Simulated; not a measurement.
# W(100) / 3 × (3 Nb(100), 3 W(100)) / W(100): do interface resistances add?, part 2 of 2

Do coherent reflections add up in W(100) / 3 × (3 Nb(100), 3 W(100)) / W(100)?

unnamed code; plane-wave DFT, PBE, PAW files; ballistic transport by layer matching (Landauer), zero bias; PAW set soft_1.

So far. Step 2 (With 3 films): The lead's potential steps by 3.3 meV from period to period, small in itself. The program estimates the junction's conductance to 12 % from the k-mesh, 0.2 % from the leads' distance from neutral and 3.6 % from their steps.

## Step 3: With 4 films, bilayers 4

The stack now holds 4 films; the k-mesh follows the cell, and the energies span -0.27 to 0.27 eV.

System of this step: W(100) / 4 × (3 Nb(100), 3 W(100)) / W(100). The cell holds 32 atoms: 20 W and 12 Nb. Cell: a = 3.165 Å, b = 3.165 Å, c = 53.299 Å, α = 90.0°, β = 90.0°, γ = 90.0°. It derives from W and Nb. Regions: lead, 11 atoms (11 W); films, 21 atoms (12 Nb and 9 W). The structure is stacked along c, and the current runs across the ab planes.

input.yaml reads:

```yaml
crystal:
  lattice:
    - [3.1648, 0.0, 0.0]
    - [0.0, 3.1648, 0.0]
    - [0.0, 0.0, 53.2993749927]
  atoms:
    - { symbol: W, position: [0.0, 0.0, 0.0148444517] }
    - { symbol: W, position: [0.5, 0.5, 0.0445333552] }
    - { symbol: W, position: [0.0, 0.0, 0.0742222587] }
    - { symbol: W, position: [0.5, 0.5, 0.1039111622] }
    - { symbol: W, position: [0.0, 0.0, 0.1336000657] }
    - { symbol: Nb, position: [0.5, 0.5, 0.1653704312] }
    - { symbol: Nb, position: [0.0, 0.0, 0.1992222587] }
    - { symbol: Nb, position: [0.5, 0.5, 0.2330740862] }
    - { symbol: W, position: [0.0, 0.0, 0.2648444517] }
    - { symbol: W, position: [0.5, 0.5, 0.2945333552] }
    - { symbol: W, position: [0.0, 0.0, 0.3242222587] }
    - { symbol: Nb, position: [0.5, 0.5, 0.3559926242] }
    - { symbol: Nb, position: [0.0, 0.0, 0.3898444517] }
    - { symbol: Nb, position: [0.5, 0.5, 0.4236962793] }
    - { symbol: W, position: [0.0, 0.0, 0.4554666448] }
    - { symbol: W, position: [0.5, 0.5, 0.4851555483] }
    - { symbol: W, position: [0.0, 0.0, 0.5148444517] }
    - { symbol: Nb, position: [0.5, 0.5, 0.5466148172] }
    - { symbol: Nb, position: [0.0, 0.0, 0.5804666448] }
    - { symbol: Nb, position: [0.5, 0.5, 0.6143184723] }
    - { symbol: W, position: [0.0, 0.0, 0.6460888378] }
    - { symbol: W, position: [0.5, 0.5, 0.6757777413] }
    - { symbol: W, position: [0.0, 0.0, 0.7054666448] }
    - { symbol: Nb, position: [0.5, 0.5, 0.7372370103] }
    - { symbol: Nb, position: [0.0, 0.0, 0.7710888378] }
    - { symbol: Nb, position: [0.5, 0.5, 0.8049406653] }
    - { symbol: W, position: [0.0, 0.0, 0.8367110308] }
    - { symbol: W, position: [0.5, 0.5, 0.8663999343] }
    - { symbol: W, position: [0.0, 0.0, 0.8960888378] }
    - { symbol: W, position: [0.5, 0.5, 0.9257777413] }
    - { symbol: W, position: [0.0, 0.0, 0.9554666448] }
    - { symbol: W, position: [0.5, 0.5, 0.9851555483] }
kpoints:
  mp_grid: { grid: [12, 12, 1] }
hamiltonian:
  xc: pbe
  pseudopotentials: { kind: paw, paw: { folder: soft_1 } }
scf:
  occupations: { method: fermi_dirac, width: 0.1 }
output:
  transmission:
    leads: [[0, 1]]
    kmesh: [24, 24]
    e_range: [-0.27, 0.27]
    de: 0.036
  write_potential: true
  write_density: true
  volumetric_format: npy
```

Started as:

```sh
dft run input.yaml --threads 4 --pin off --max-ram 8192MiB --backend cpu --events-out ev --progress --plain --runs-dir out
```

Numbers of over 12 decimals in the logs are rounded to 6 here.

What it wrote:

```text
[...]
Crystal: 32 atoms, lattice volume = 533.844 Å³
Basis set: ecut = 420 eV, 10523 PW (Γ)
Bands: 262, of which v1, the nominal top of the filled ones, is band 218 counted from 1 (217 counted from 0)
Symmetry: 16 space group operations
[...]
k-points: 28 of 144
[...]
--- Transmission ---
  basis      : 89 plane waves across, 87 finite elements along
  points     : 91, standing for a mesh of 24 x 24
[...]
filled         : 31.6 meV under the level at which it is neutral
    channels       : 1.246528e0 a spin
[...]
slowest decay  : 0.0201 /Å at (0.2917, 0.2500)
  junction   : crystal 0 to crystal 0, -0.70 to 51.02 Å
    transmission   : 3.548060e-1 a spin
[...]
resistance     : 2.5583e-3 Ω µm² beyond half of each lead's own
[key lines of the parts left out:]
SCF converged after 12 iterations
Free energy (F): -262346.742312 eV
Fermi energy:    20.412163 eV
```

It took 1.8 min on 4 threads of AMD EPYC 9B45 (Zen 5), shared host; peak memory 4.4 GiB; 6.5 min of CPU time.

This step gave:

| Property | Result |
| --- | --- |
| free energy | -262346.7423 eV |
| energy at zero smearing | -262346.4250 eV |
| Fermi energy | 20.41 eV |
| ballistic conductance of the lead | 9.44e14 S/m² |
| estimated errors of the lead's conductance | 0, 6.7, 2.6 % (band edges, k-mesh, distance from neutral) |
| lead conductance per cell | 1.221 G₀ |
| conductance of the junction | 2.76e14 S/m² |
| junction conductance per cell | 0.3574 G₀ |
| estimated errors of the junction's conductance | 0, 0, 15.3, 4.6, 0.7 % (energy step, band edges, k-mesh, leads' steps, distance from neutral) |
| area resistance that the stack adds (contact term taken off, spin by spin) | 2.558 fΩ m² |

Per spin. The transmission, zone mean by energy, zero at the Fermi level:

```tsv
energy (eV)	transmission, zone mean
-0.270	0.376
-0.234	0.371
-0.198	0.373
-0.162	0.336
-0.126	0.360
-0.090	0.383
-0.054	0.360
-0.018	0.344
0.018	0.355
0.054	0.368
0.090	0.346
0.126	0.375
0.162	0.367
0.198	0.383
0.234	0.366
0.270	0.390
```

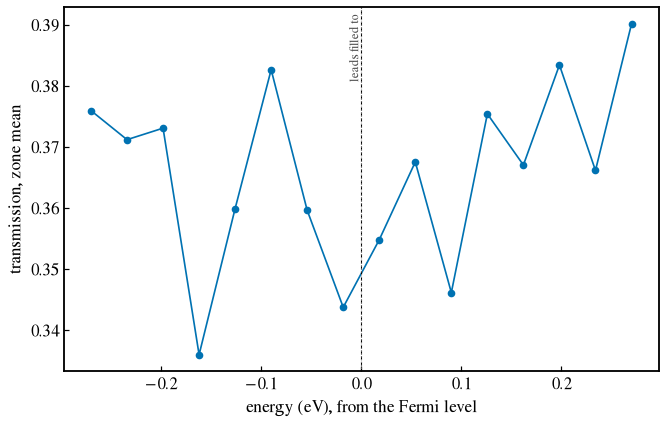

Transmission, zone mean against energy.

The conductance of the junction is 2.8e14 S/m², 9.5 % under the 3.1e14 S/m² of the last finished run, within the error estimates, leads' steps apart, of 12 and 15 %.

## Step 4: With 5 films, bilayers 5

The stack now holds 5 films; the k-mesh follows the cell, and the energies span -0.27 to 0.27 eV.

System of this step: W(100) / 5 × (3 Nb(100), 3 W(100)) / W(100). The cell holds 38 atoms: 23 W and 15 Nb. Its edges and angles: a = 3.165 Å, b = 3.165 Å, c = 63.459 Å, α = 90.0°, β = 90.0°, γ = 90.0°. It derives from W and Nb. Regions: lead, 11 atoms (11 W); films, 27 atoms (15 Nb and 12 W). The structure is stacked along c, and the current runs across the ab planes.

input.yaml reads:

```yaml
crystal:
  lattice:
    - [3.1648, 0.0, 0.0]
    - [0.0, 3.1648, 0.0]
    - [0.0, 0.0, 63.4594187408]
  atoms:
    - { symbol: W, position: [0.0, 0.0, 0.0124678104] }
    - { symbol: W, position: [0.5, 0.5, 0.0374034312] }
    - { symbol: W, position: [0.0, 0.0, 0.0623390519] }
    - { symbol: W, position: [0.5, 0.5, 0.0872746727] }
    - { symbol: W, position: [0.0, 0.0, 0.1122102935] }
    - { symbol: Nb, position: [0.5, 0.5, 0.1388941279] }
    - { symbol: Nb, position: [0.0, 0.0, 0.1673261761] }
    - { symbol: Nb, position: [0.5, 0.5, 0.1957582242] }
    - { symbol: W, position: [0.0, 0.0, 0.2224420587] }
    - { symbol: W, position: [0.5, 0.5, 0.2473776795] }
    - { symbol: W, position: [0.0, 0.0, 0.2723133002] }
    - { symbol: Nb, position: [0.5, 0.5, 0.2989971347] }
    - { symbol: Nb, position: [0.0, 0.0, 0.3274291828] }
    - { symbol: Nb, position: [0.5, 0.5, 0.355861231] }
    - { symbol: W, position: [0.0, 0.0, 0.3825450655] }
    - { symbol: W, position: [0.5, 0.5, 0.4074806862] }
    - { symbol: W, position: [0.0, 0.0, 0.432416307] }
    - { symbol: Nb, position: [0.5, 0.5, 0.4591001415] }
    - { symbol: Nb, position: [0.0, 0.0, 0.4875321896] }
    - { symbol: Nb, position: [0.5, 0.5, 0.5159642378] }
    - { symbol: W, position: [0.0, 0.0, 0.5426480722] }
    - { symbol: W, position: [0.5, 0.5, 0.567583693] }
    - { symbol: W, position: [0.0, 0.0, 0.5925193138] }
    - { symbol: Nb, position: [0.5, 0.5, 0.6192031482] }
    - { symbol: Nb, position: [0.0, 0.0, 0.6476351964] }
    - { symbol: Nb, position: [0.5, 0.5, 0.6760672445] }
    - { symbol: W, position: [0.0, 0.0, 0.702751079] }
    - { symbol: W, position: [0.5, 0.5, 0.7276866998] }
    - { symbol: W, position: [0.0, 0.0, 0.7526223205] }
    - { symbol: Nb, position: [0.5, 0.5, 0.779306155] }
    - { symbol: Nb, position: [0.0, 0.0, 0.8077382032] }
    - { symbol: Nb, position: [0.5, 0.5, 0.8361702513] }
    - { symbol: W, position: [0.0, 0.0, 0.8628540858] }
    - { symbol: W, position: [0.5, 0.5, 0.8877897065] }
    - { symbol: W, position: [0.0, 0.0, 0.9127253273] }
    - { symbol: W, position: [0.5, 0.5, 0.9376609481] }
    - { symbol: W, position: [0.0, 0.0, 0.9625965688] }
    - { symbol: W, position: [0.5, 0.5, 0.9875321896] }
kpoints:
  mp_grid: { grid: [12, 12, 1] }
hamiltonian:
  xc: pbe
  pseudopotentials: { kind: paw, paw: { folder: soft_1 } }
scf:
  occupations: { method: fermi_dirac, width: 0.1 }
output:
  transmission:
    leads: [[0, 1]]
    kmesh: [24, 24]
    e_range: [-0.27, 0.27]
    de: 0.036
  write_potential: true
  write_density: true
  volumetric_format: npy
```

What it wrote:

```text
[...]
Crystal: 38 atoms, lattice volume = 635.607 Å³
Basis set: ecut = 420 eV, 12525 PW (Γ)
Bands: 311, of which v1, the nominal top of the filled ones, is band 259 counted from 1 (258 counted from 0)
Symmetry: 16 space group operations
[...]
k-points: 28 of 144
[...]
--- Transmission ---
  basis      : 89 plane waves across, 102 finite elements along
  points     : 91, standing for a mesh of 24 x 24
[...]
filled         : 33.3 meV under the level at which it is neutral
    channels       : 1.232639e0 a spin
[...]
slowest decay  : 0.0211 /Å at (0.2917, 0.2500)
  junction   : crystal 0 to crystal 0, -0.70 to 61.18 Å
    transmission   : 3.338800e-1 a spin
[...]
resistance     : 2.6947e-3 Ω µm² beyond half of each lead's own
[key lines of the parts left out:]
SCF converged after 12 iterations
Free energy (F): -307161.561973 eV
Fermi energy:    20.309089 eV
```

Wall time 2.5 min (4 threads); peak memory 6 GiB.

Numbers from this step:

* free energy: -307161.5620 eV
* energy at zero smearing: -307161.1775 eV
* Fermi energy: 20.31 eV
* ballistic conductance of the lead: 9.43e14 S/m²
* estimated errors of the lead's conductance: 0, 6.7, 2.7 % (band edges, k-mesh, distance from neutral)
* lead conductance per cell: 1.219 G₀
* conductance of the junction: 2.66e14 S/m²
* junction conductance per cell: 0.3443 G₀
* estimated errors of the junction's conductance: 0, 0.1, 16.8, 6, 0.4 % (energy step, band edges, k-mesh, leads' steps, distance from neutral)
* area resistance that the stack adds (contact term taken off, spin by spin): 2.695 fΩ m²

Per spin. The transmission, zone mean by energy, zero at the Fermi level:

```tsv
energy (eV)	transmission, zone mean
-0.270	0.382
-0.234	0.354
-0.198	0.350
-0.162	0.325
-0.126	0.315
-0.090	0.322
-0.054	0.370
-0.018	0.349
0.018	0.334
0.054	0.339
0.090	0.364
0.126	0.363
0.162	0.365
0.198	0.379
0.234	0.386
0.270	0.347
```

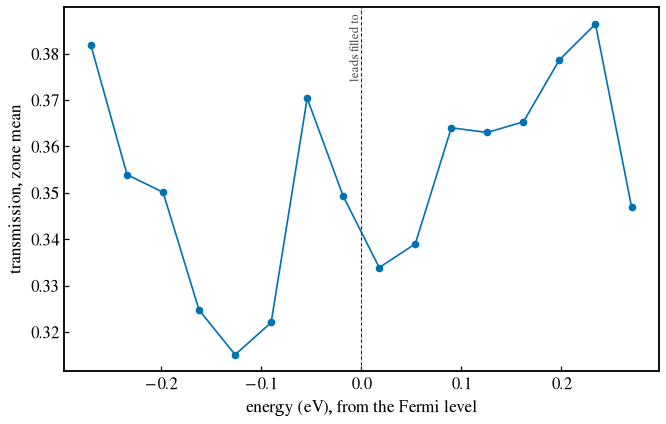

Transmission, zone mean against energy.

The conductance of the junction is 2.7e14 S/m², 3.7 % under the 2.8e14 S/m² of the last finished run, within the error estimates, leads' steps apart, of 15 and 17 %.

## Step 5: Cost and result by level

Times are for 4 threads of AMD EPYC 9B45 (Zen 5), shared host. Results by setting:

```tsv
no.	bilayers	area resistance that the stack adds (contact term taken off, spin by spin) (fΩ m²)	conductance of the junction (S/m²)	time	memory (GiB)
1	3	2.216	3.05e14	2.4 min	3.0
2	4	2.558	2.76e14	1.8 min	4.4
3	5	2.695	2.66e14	2.5 min	6.0
```

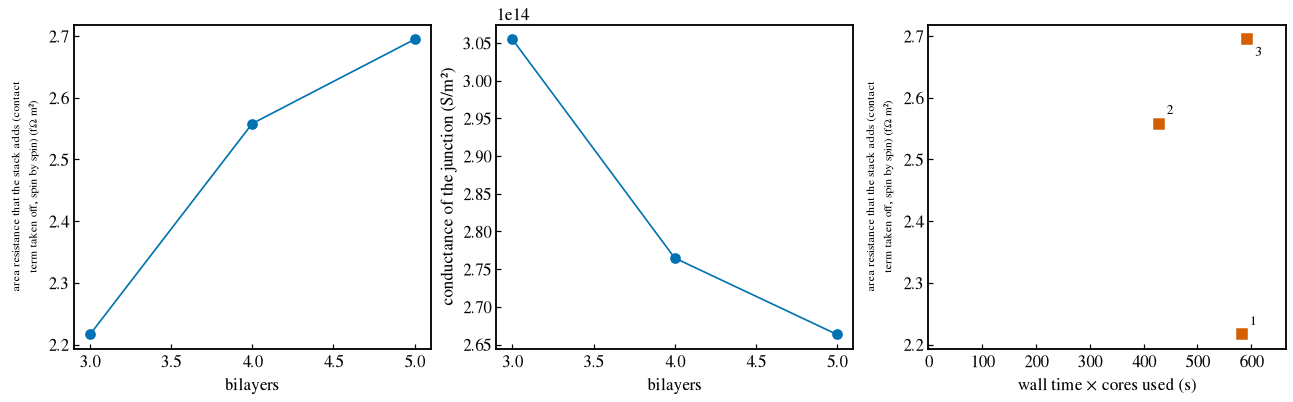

The series as plots; the last panel sets the first result against cost, with the runs numbered as in the table.

## Step 6: With 4 films

This step: plane-wave DFT, PBE, PAW files; ballistic transport by layer matching (Landauer), zero bias; changed: scf.occupations = {"method": "methfessel_paxton", "width": 5.0}, scf.max_iter = 80; PAW set soft_1.

System of this step: W(100) / 4 × (3 Nb(100), 3 W(100)) / W(100). The cell holds 32 atoms: 20 W and 12 Nb. Its edges and angles: a = 3.165 Å, b = 3.165 Å, c = 53.299 Å, α = 90.0°, β = 90.0°, γ = 90.0°. It derives from W and Nb. Regions: lead, 11 atoms (11 W); films, 21 atoms (12 Nb and 9 W). The structure is stacked along c, and the current runs across the ab planes.

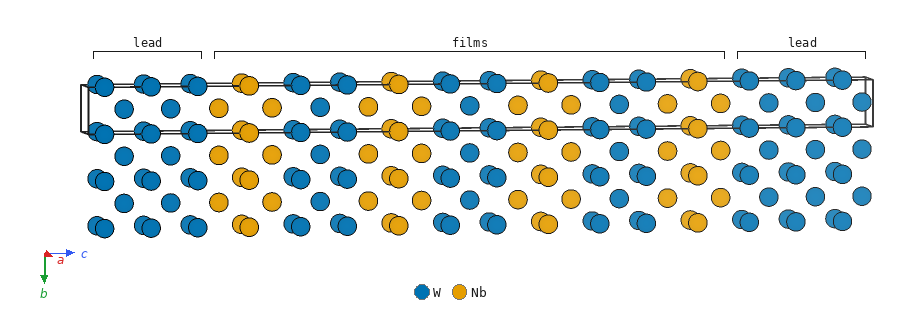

The cell of this step (tungsten blue, niobium orange). 1×3×1 cells are drawn. Some periodic images of atoms are drawn too.

input.yaml reads:

```yaml
crystal:
  lattice:
    - [3.1648, 0.0, 0.0]
    - [0.0, 3.1648, 0.0]
    - [0.0, 0.0, 53.2993749927]
  atoms:
    - { symbol: W, position: [0.0, 0.0, 0.0148444517] }
    - { symbol: W, position: [0.5, 0.5, 0.0445333552] }
    - { symbol: W, position: [0.0, 0.0, 0.0742222587] }
    - { symbol: W, position: [0.5, 0.5, 0.1039111622] }
    - { symbol: W, position: [0.0, 0.0, 0.1336000657] }
    - { symbol: Nb, position: [0.5, 0.5, 0.1653704312] }
    - { symbol: Nb, position: [0.0, 0.0, 0.1992222587] }
    - { symbol: Nb, position: [0.5, 0.5, 0.2330740862] }
    - { symbol: W, position: [0.0, 0.0, 0.2648444517] }
    - { symbol: W, position: [0.5, 0.5, 0.2945333552] }
    - { symbol: W, position: [0.0, 0.0, 0.3242222587] }
    - { symbol: Nb, position: [0.5, 0.5, 0.3559926242] }
    - { symbol: Nb, position: [0.0, 0.0, 0.3898444517] }
    - { symbol: Nb, position: [0.5, 0.5, 0.4236962793] }
    - { symbol: W, position: [0.0, 0.0, 0.4554666448] }
    - { symbol: W, position: [0.5, 0.5, 0.4851555483] }
    - { symbol: W, position: [0.0, 0.0, 0.5148444517] }
    - { symbol: Nb, position: [0.5, 0.5, 0.5466148172] }
    - { symbol: Nb, position: [0.0, 0.0, 0.5804666448] }
    - { symbol: Nb, position: [0.5, 0.5, 0.6143184723] }
    - { symbol: W, position: [0.0, 0.0, 0.6460888378] }
    - { symbol: W, position: [0.5, 0.5, 0.6757777413] }
    - { symbol: W, position: [0.0, 0.0, 0.7054666448] }
    - { symbol: Nb, position: [0.5, 0.5, 0.7372370103] }
    - { symbol: Nb, position: [0.0, 0.0, 0.7710888378] }
    - { symbol: Nb, position: [0.5, 0.5, 0.8049406653] }
    - { symbol: W, position: [0.0, 0.0, 0.8367110308] }
    - { symbol: W, position: [0.5, 0.5, 0.8663999343] }
    - { symbol: W, position: [0.0, 0.0, 0.8960888378] }
    - { symbol: W, position: [0.5, 0.5, 0.9257777413] }
    - { symbol: W, position: [0.0, 0.0, 0.9554666448] }
    - { symbol: W, position: [0.5, 0.5, 0.9851555483] }
kpoints:
  mp_grid: { grid: [12, 12, 1] }
hamiltonian:
  xc: pbe
  pseudopotentials: { kind: paw, paw: { folder: soft_1 } }
scf:
  occupations: { method: methfessel_paxton, width: 5.0 }
  max_iter: 80
output:
  transmission:
    leads: [[0, 1]]
    kmesh: [24, 24]
    e_range: [-0.27, 0.27]
    de: 0.036
  write_potential: true
  write_density: true
  volumetric_format: npy
```

What it wrote:

```text
band count auto-derived: 485 (N_el = 436.0; filled up to band 218; 262 by the electrons, moments and atoms)
[...]
Crystal: 32 atoms, lattice volume = 533.844 Å³
Basis set: ecut = 420 eV, 10523 PW (Γ)
Bands: 485, of which v1, the nominal top of the filled ones, is band 218 counted from 1 (217 counted from 0)
Symmetry: 16 space group operations
[...]
k-points: 28 of 144
[...]
SCF iter   1: F=—  HF=-262469.753742 eV  |F-HF|=—  |Δ(HF+E_count)|=         —  Δρ=1.92e-1  dr2=4.05e3  ethr=3.10e-3  ⟨swp⟩=8.4  Hψ=73986  notcnv=0
[...]
SCF iter  10: F=-262350.580624 eV  HF=-262350.580624 eV  |F-HF|=2.33e-10  |Δ(HF+E_count)|=   1.25e-8  S|Δr|=    0.00e0  Δρ=1.49e-7  dr2=2.53e-10  ethr=2.29e-11  ⟨swp⟩=1.0  Hψ=27808  notcnv=0
SCF 1 converged in 10 iterations: F = -262350.580624 eV  dr2 = 2.53e-10
[...]
transmission: 784 of 7826 steps passed
transmission: 1566 of 7826 steps passed
[...]
transmission: 7826 of 7826 steps passed
SCF converged after 10 iterations
Stability not checked: this state was not tested for a lower state beside it, because cold or Methfessel-Paxton smearing, or corrected tetrahedra, fill the levels in a way that the test cannot read (fill_not_monotonic; see scf.lower_state_search)
Free energy (F): -262350.580624 eV
[...]
Internal energy: -262292.265608 eV  (E = F + TS)
E sigma→0 (E₀):  -262336.001870 eV
Entropy (-TS):   -58.315016 eV (-1822.344 meV/atom)
Fermi energy:    20.750156 eV
[...]
--- Band table (eV; the first three rows and the last of 28) ---
  k-point 0: bands = [... 214 lower, 20.5006, 20.6490, 20.6490, 20.6784, 20.6784, 20.7471, 20.9838, 20.9838, ... 263 higher]
  k-point 1: bands = [... 214 lower, 20.6097, 20.6169, 20.7626, 20.9096, 20.9361, 20.9708, 20.9760, 20.9927, ... 263 higher]
  k-point 2: bands = [... 214 lower, 20.7732, 20.7737, 21.0207, 21.1024, 21.1411, 21.1452, 21.1566, 21.1795, ... 263 higher]
  k-point 27: bands = [... 214 lower, 21.2621, 21.2621, 21.8964, 21.8964, 22.1029, 22.1029, 22.2743, 22.2743, ... 263 higher]
--- Transmission ---
  basis      : 89 plane waves across, 86 finite elements along
  points     : 91, standing for a mesh of 24 x 24
[...]
filled         : 113.8 meV under the level at which it is neutral
    channels       : 1.142361e0 a spin
[...]
slowest decay  : 0.0258 /Å at (0.3333, 0.1250)
  junction   : crystal 0 to crystal 0, -0.70 to 51.02 Å
    transmission   : 5.276592e-1 a spin
[...]
resistance     : 1.3635e-3 Ω µm² beyond half of each lead's own
```

The job ended after 2.1 min (4 threads; peak memory 6.6 GiB; 7.9 min of CPU time).

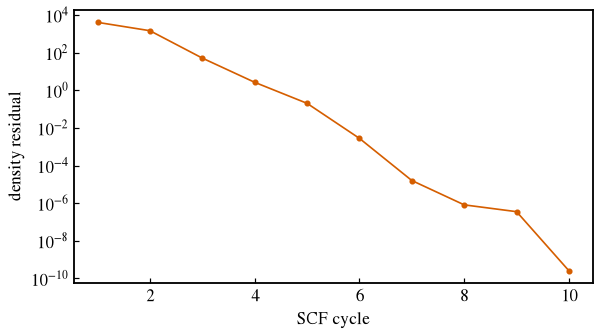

Residual by cycle in this run.

The run finished. A setting was moved off its sound value on purpose, so it serves as a test and not as the result.

The fault put into the input: a smearing of electronvolts (scf.occupations).

The two runs compared:

```tsv
quantity	this run	sound run	difference
free energy (eV)	-262350.58	-262346.74	-3.84
energy at zero smearing (eV)	-262336.00	-262346.42	10.4
Fermi energy (eV)	20.750	20.412	0.338
step of the lead's potential (meV)	0	3.3	-3.3
ballistic conductance of the lead (S/m²)	8.922e14	9.444e14	-5.2e13
lead conductance per cell (G₀)	1.1533	1.2208	-0.0675
conductance of the junction (S/m²)	4.025e14	2.765e14	1.3e14
junction conductance per cell (G₀)	0.52032	0.35741	0.163
area resistance that the stack adds (contact term taken off, spin by spin) (fΩ m²)	1.3635	2.5583	-1.19
```

The two runs differ clearly in the step of the lead's potential: 0 meV against 3.3 meV.

## Step 7: Results

* area resistance, 3 films: 2.22 fΩ m²
* area resistance, 4 films: 2.56 fΩ m²
* area resistance, 5 films: 2.69 fΩ m²

**Reading.** The stack adds 2.2 fΩ m² with 3 films and 2.7 fΩ m² with 5. From 4 films on no step exceeds the two runs' error estimates together, so further interfaces add little that these runs resolve. Atoms sit on ideal sites and aren't relaxed. Spin-orbit coupling is left out, which matters for W. The program's error estimates for the conductances, leads' steps apart, run from 12 to 17 %. Nb(100) is compressed by 4.3 % in plane to fit W(100), at its own atomic volume.

[Logs are printed without paths, hosts, clocks, repeated set-up lines and the standing remarks that a program may print on its own settings, such as how far it seeks lower states.]

[Hosts, paths, dates, database ids (printed as entryN), source tags and the programs' standing remarks are cut or masked in the printed files.]
